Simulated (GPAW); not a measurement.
# Eigenchannels: Si chain with one Al atom in line

The transmission of a Si chain with one Al atom in line is taken apart here into eigenchannels, independent ways through the junction (PBE in GPAW, DZP basis). They are numbered by size at each energy, so that one number can stand for different waves at different energies. The atoms stand where they were built, without relaxation. Both spins are treated alike.

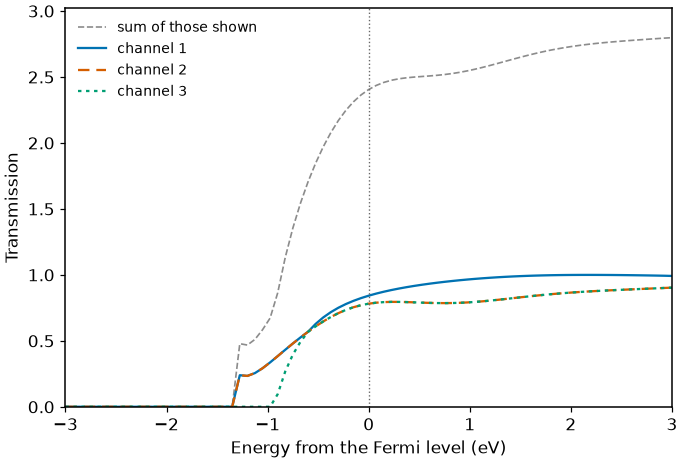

At the Fermi level channel 1, channel 2 and channel 3 pass 0.84, 0.78 and 0.78 of an electron wave for each spin. In this window channel 2 passes more than a tenth only from −1.27 eV on. The leads are straight, evenly spaced chains, which a free chain of such atoms needn't be.

Values given without a source come from calculations.

Run time: 52 s on 1 thread of Arm Neoverse N1, shared host (GPAW, transmission, PBE, LCAO, AlSi10, 11 atoms, k-mesh 1×1×3, basis dzp, transverse mesh 1×1).
